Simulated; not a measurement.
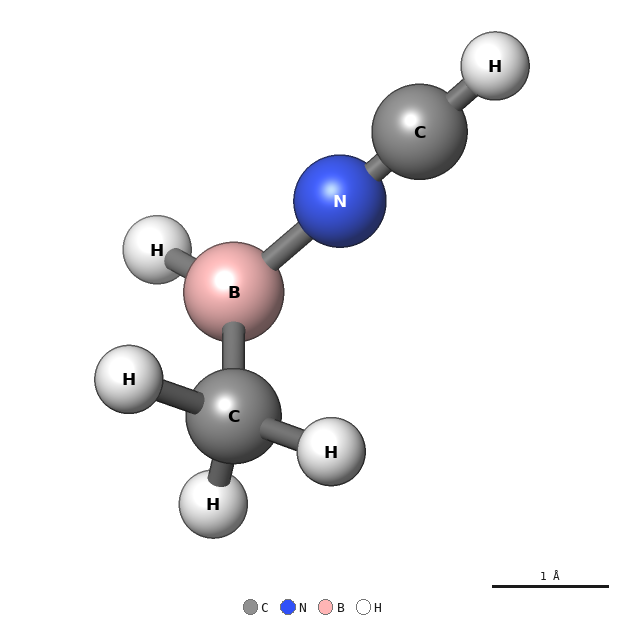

The structure as it stands in the input.

Input:

```yaml
crystal:
  periodic: [false, false, false]
  atoms:
    - {symbol: C, position_ang: [-1.389345, 0.182052, 1.232615]}
    - {symbol: N, position_ang: [-0.552138, 0.284999, 0.784158]}
    - {symbol: B, position_ang: [0.577499, 0.435095, 0.211684]}
    - {symbol: C, position_ang: [0.541831, -0.455946, -0.905027]}
    - {symbol: H, position_ang: [-2.183532, 0.085074, 1.658767]}
    - {symbol: H, position_ang: [1.365316, 1.309560, 0.714736]}
    - {symbol: H, position_ang: [1.503140, -0.769691, -0.871080]}
    - {symbol: H, position_ang: [0.291540, 0.299773, -1.755582]}
    - {symbol: H, position_ang: [-0.154311, -1.370916, -1.070270]}
basis:
  gaussian: {orbitals: def2-SVP}
total_charge: 1
hamiltonian: {xc: pbe, dispersion: d4}
relax: {f_tol: 0.03, max_steps: 250}
```

Command:

```sh
dft run in.yaml --threads 2 --pin off --events-out ev --progress --plain --max-ram 4352MiB
```

Result (its end):

```
932 factors; their error is unknown
mean field -4304.51123308 eV, -158.1878701133 hartree, gradient 1.3e-5 eV, S^2 0.000000; 1 other end points of the search recorded, 0 dependent functions left out
the calculation of the forces begins
reference -4304.51126696 eV, -158.1878713581 hartree; 14, 14 occupied and 67, 67 virtual orbitals, 932 factors
Total energy: -4304.61526245 eV, -158.1916931219 hartree
Atom 0 at    -1.701047     0.254672     1.572413 Å, force    -0.021443    -0.003129     0.011976 eV/Å
Atom 1 at    -0.725955     0.310250     0.947551 Å, force     0.011202     0.001150    -0.012603 eV/Å
Atom 2 at     0.551628     0.400309     0.149269 Å, force     0.020300     0.024031     0.005920 eV/Å
Atom 3 at     0.737605    -0.483069    -1.083105 Å, force     0.003366    -0.017799    -0.022442 eV/Å
Atom 4 at    -2.625542     0.203476     2.164641 Å, force     0.016266     0.001648    -0.004150 eV/Å
Atom 5 at     1.300067     1.241098     0.591295 Å, force    -0.015063    -0.005774     0.001281 eV/Å
Atom 6 at     1.791451    -0.832997    -1.155634 Å, force    -0.020418     0.007236     0.008745 eV/Å
Atom 7 at     0.647446     0.219813    -1.955031 Å, force     0.001724    -0.007045     0.022165 eV/Å
Atom 8 at     0.024347    -1.313552    -1.231399 Å, force     0.004065    -0.000318    -0.010893 eV/Å
Dipole moment:    -0.616490     0.065170     0.465612 e Å
```

A run of the calculation behind this (9 atoms in its input) took 17 s (wall time) on 2 threads of Intel Xeon Platinum 8175M. The host was shared with other jobs. The program was a development build.
